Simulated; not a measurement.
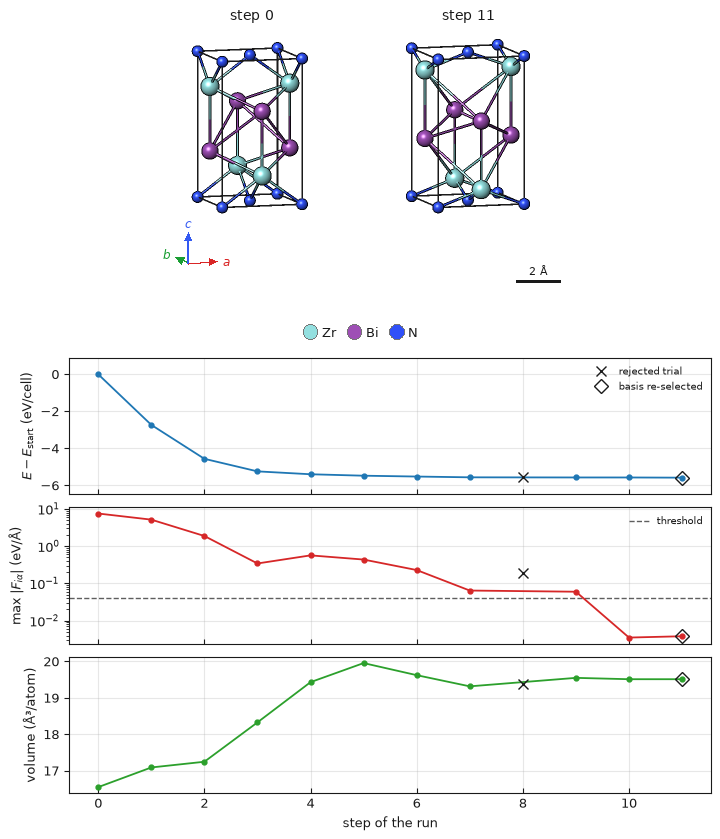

First and last geometry of a relaxation of solid ZrBiN (built on the matlockite type) (coarse preliminary run), with the history of the run. The picture is a ball-and-stick view of the cell of the calculation, seen slightly off an axis.

Case: matlockite type (P4/nmm, No. 129).

Method: DFT r2SCAN, scalar-relativistic, plane waves, PAW.

Input file:
```yaml
crystal:
  lattice:
    - [3.8355219064, 0.0, 0.0]
    - [0.0, 3.8355219064, 0.0]
    - [0.0, 0.0, 6.7500403059]
  atoms:
    - { symbol: Zr, position: [0.5, 0.0, 0.2055] }
    - { symbol: Zr, position: [0.0, 0.5, 0.7945] }
    - { symbol: Bi, position: [0.5, 0.0, 0.6485] }
    - { symbol: Bi, position: [0.0, 0.5, 0.3515] }
    - { symbol: "N", position: [0.0, 0.0, 0.0] }
    - { symbol: "N", position: [0.5, 0.5, 0.0] }
basis:
  ecutwfc: 500
kpoints:
  mp_grid: { grid: [4, 4, 4] }
hamiltonian:
  xc: r2scan
scf:
  occupations: { method: gaussian, width: 0.1 }
  lower_state_search: "off"
output:
  forces: true
  stress: true
  eigenvalues: true
relax:
  adjacent_minimum: "off"
  f_tol: 0.04
  max_steps: 70
  cell: { stress_tol: 0.4 }
```

Command:
```bash
dft run input.yaml --threads 1 --pin off --max-ram 2560MiB --backend cpu --events-out ev --progress --plain --runs-dir out
```

> Read the history and describe the run.

It converged. The energy falls by 5.578 eV per cell of the calculation in 9 accepted moves (11 points after the start). Largest force component: 7.5 eV/Å at the start, 0.0038 eV/Å at the end. Pressure: 10.25 GPa at the start and 0.08 GPa at the end. The line search rejected the trial step at point 8 of the run, counted from 0. At 1 point the geometry stayed and the basis and grid were re-selected for the new cell (energy shift of 9.9 meV per cell of the calculation at most each time). The largest moves relative to the cell, 0.66 Å, are those of Zr1 and Zr2. Zr1 goes along −c. By element the largest moves are Zr 0.66 Å, Bi 0.53 Å. N stays in place. The volume changes by +17.9 %, with a = b 3.836 → 4.133 Å (+7.8 %), c 6.750 → 6.854 Å (+1.5 %). Some distances before and after: Zr1–Bi4 2.886 → 3.651 Å, Zr1–Zr2 3.880 → 3.282 Å, Bi3–Bi4 3.373 → 3.083 Å, Zr1–Bi3 2.990 → 3.172 Å. Among the angles between lasting bonds that change: Zr1–N6–Zr1 108.2° → 140.3°, Zr1–N6–Zr2 110.1° → 96.6°. The space group stays P4/nmm (No. 129). The run took 2.8 min on 1 thread of Arm Neoverse V2, on a shared host, peak memory 0.64 GiB.

Limits of the set-up: the k-point mesh may be coarse for a cell with partly filled bands.
